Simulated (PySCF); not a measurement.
Input

```
{"job": {"kind": "uv", "xc": "PBE0", "basis": "def2-SVPD", "nstates": 8, "ntriplets": 3}, "charge": 0, "multiplicity": 1}
C      2.560926    -0.221304    -0.675188
C      1.216636    -0.085424    -0.040670
C      0.367215    -1.087406     0.150287
C     -0.979807    -0.954014     0.788926
C     -1.901119    -0.045114    -0.039249
Si    -1.211524     1.722300    -0.111673
S      0.848891     1.579368     0.486242
H      2.606096     0.375978    -1.585200
H      3.328172     0.152812     0.000885
H      2.771408    -1.260240    -0.917964
H      0.650739    -2.071014    -0.198560
H     -0.867425    -0.521374     1.788835
H     -1.432222    -1.941274     0.898824
H     -1.999718    -0.461806    -1.043012
H     -2.898112    -0.047217     0.401534
H     -1.805865     2.615396     0.873767
H     -1.261287     2.262361    -1.468346
```

Run with:

```sh
OMP_NUM_THREADS=1 python probes_run.py task.json out
```

Geometry: GFN2-xTB.

The calculation used PBE0/def2-SVPD, SCF density, gas phase (PySCF 2.14.0).

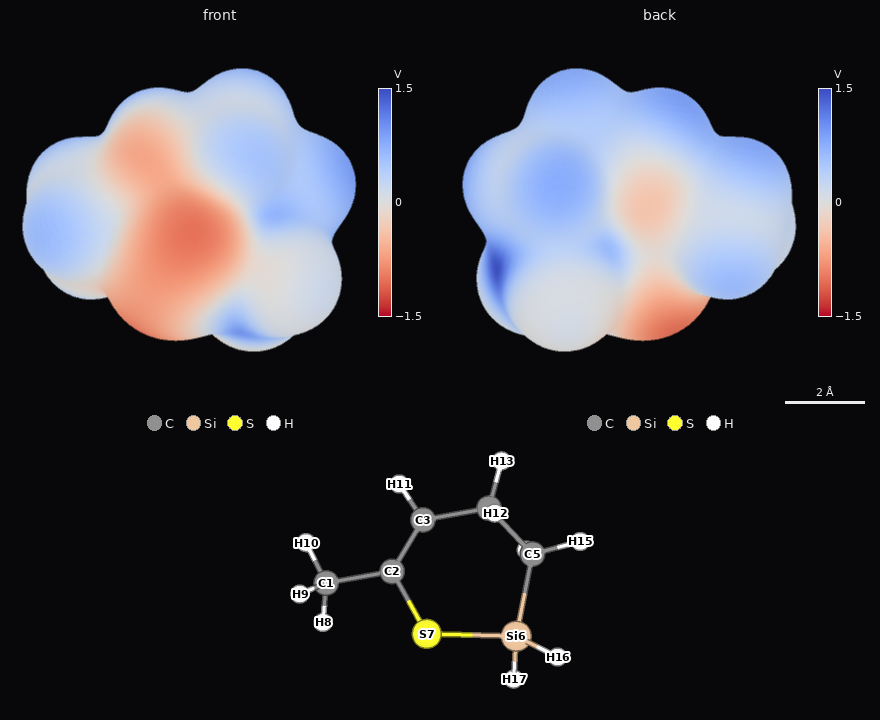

C$_{5}$H$_{10}$SSi (SMILES CC1=CCC[SiH2]S1). The molecular electrostatic potential painted on the density surface at 0.002 e/bohr³, seen from the front and from behind; red is negative and blue positive. The bare structure is drawn below in the same view.

**Where is the surface potential most negative and most positive?**

The most negative region (about −1.0 V) lies over S7, the most positive (about +1.3 V) over Si6.

**What dipole moment does the calculation give?**

Its dipole moment is 1.94 D.

The TDDFT PBE0/def2-SVPD run behind this (17 atoms in its input) needed 98 s (wall time) on one thread of Arm Neoverse N1, with a peak memory of 1 GiB. The host was shared, so the time is rough.
